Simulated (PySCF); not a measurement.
Consider C2H8AlNO (SMILES C[NH][AlH][O]C).

Input

```
{"job": {"kind": "nmr", "xc": "PBE0", "basis": "pcSseg-1"}, "charge": 0, "multiplicity": 1}
C     -2.673248    -0.387210    -0.487652
N     -1.221802    -0.494817    -0.518110
Al    -0.053078     0.510156     0.389877
O      1.583458     0.346765     0.313542
C      2.971415     0.204707     0.248678
H     -2.946122     0.428615     0.181170
H     -3.083474    -0.168513    -1.478945
H     -3.140655    -1.305596    -0.117093
H     -0.931448    -1.242300    -1.141412
H     -0.543123     1.607013     1.312380
H      3.451062     1.179981     0.360753
H      3.263866    -0.223795    -0.713110
H      3.318759    -0.454520     1.048451
```

Run with:

```sh
OMP_NUM_THREADS=1 python probes_run.py task.json out
```

Geometry: GFN2-xTB.

Level of theory: PBE0/pcSseg-1, SCF density, gas phase, non-relativistic in PySCF.

Predict the electron density and electron localisation function between the atoms.

C–O (1.40 Å): ρ is about 2 e/Å³ halfway, with its minimum of 1.7 e/Å³ about 0.5 Å from C; the ELF peaks at about 0.90 between the atoms; a shared but strongly polarised pair.
C–N (1.46 Å): the density is about 1.9 e/Å³ at the midpoint; the ELF peaks at about 0.90 between the atoms (a shared electron pair).
Al–O (1.65 Å): the density is about 0.85 e/Å³ at the midpoint; the ELF peaks at about 0.80 in the valence shell of O, 0.6 Å from its nucleus, and is about 0.25 at the midpoint.
Al–N (1.79 Å): ρ is about 0.82 e/Å³ halfway; the ELF peaks at about 0.90 in the valence shell of N, 0.7 Å from its nucleus, and is about 0.65 at the midpoint.

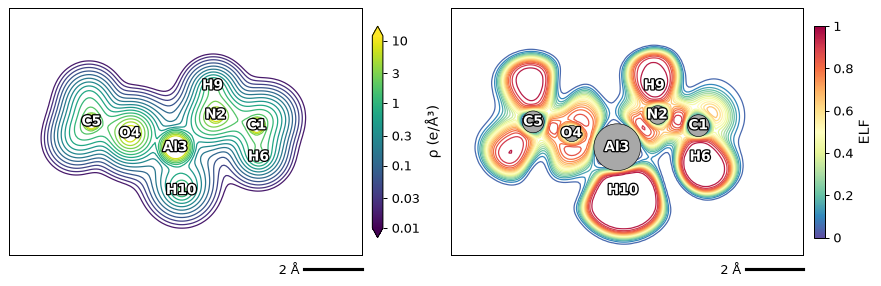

Computed electron density and electron localisation function on the plane of atoms N2, Al3 and O4, in this order. Grey discs cover the atomic cores in the ELF map. 

The PBE0/pcSseg-1 NMR shielding run behind this (13 atoms in its input) took 22 s on one thread of Intel Xeon at 2.7 GHz, with a peak memory of 0.62 GiB. The host was shared with other jobs, which can slow a run.
